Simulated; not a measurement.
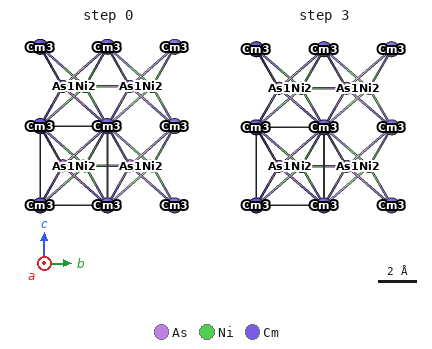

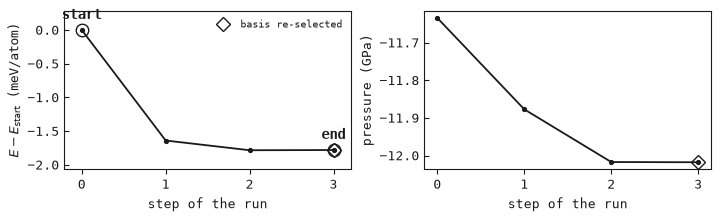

First and last geometry of a relaxation of crystalline CmNiAs (built on the SmNiAs-type type) (coarse preliminary run), with the history of the run. A ball-and-stick model of the cell of the calculation, repeated 1 × 2 × 2 with one cell outlined, seen along the a axis.

Case: volume 21.131 Å^3/atom.

Theory: DFT PBEsol, scalar-relativistic, plane waves, PAW.

Input file:
```yaml
crystal:
  lattice:
    - [4.1527471534, 0.0, 0.0]
    - [-2.0763735767, 3.5963845303, 0.0]
    - [0.0, 0.0, 4.2446508702]
  atoms:
    - { symbol: As, position: [0.6666666667, 0.3333333333, 0.5] }
    - { symbol: Ni, position: [0.3333333333, 0.6666666667, 0.5], spin: 0.05 }
    - { symbol: Cm, position: [0.0, 0.0, 0.0], spin: 7.49 }
basis:
  ecutwfc: 420
  ecutrho_ratio: 4
kpoints:
  mp_grid: { grid: [6, 6, 4] }
hamiltonian:
  xc: pbesol
scf:
  occupations: { method: gaussian, width: 0.05 }
output:
  forces: true
  stress: true
  eigenvalues: true
  populations: true
magnetization:
  spin_polarized: true
relax:
  f_tol: 0.04
  max_steps: 40
  cell: { stress_tol: 0.4, fix: [volume] }
```

Command:
```bash
dft run input.yaml --threads 4 --pin off --max-ram 4096MiB --backend cpu --events-out ev --progress --plain --runs-dir out
```

### Did the run converge, and what did it change?

It converged. The energy falls by 1.8 meV per atom in 2 accepted moves (3 points after the start). All forces vanish by symmetry, so only the cell relaxes. Pressure: −11.63 GPa at the start and −12.02 GPa at the end. At 1 point the geometry stayed and the basis and grid were re-selected for the new cell (energy shift of less than 0.05 meV per atom at most each time). The atoms keep their places relative to the cell (all moves are under 0.005 Å). The drawn cell changes at constant volume: a = b 4.153 → 4.185 Å (+0.8 %), c 4.245 → 4.180 Å (−1.5 %). Some distances before and after: As1–Ni2 2.398 → 2.416 Å, As1–Cm3 3.202 → 3.195 Å, Ni2–Cm3 3.202 → 3.195 Å. The space group stays P-6m2 (No. 187). The run may lie on a higher electronic state than the lowest, so the end point isn't shown to be the ground-state structure. The run took 16 s on 4 threads of Arm Neoverse V1 (shared host), peak memory 0.46 GiB.

Limits of the set-up: the k-point mesh is coarse for a cell with partly filled bands.
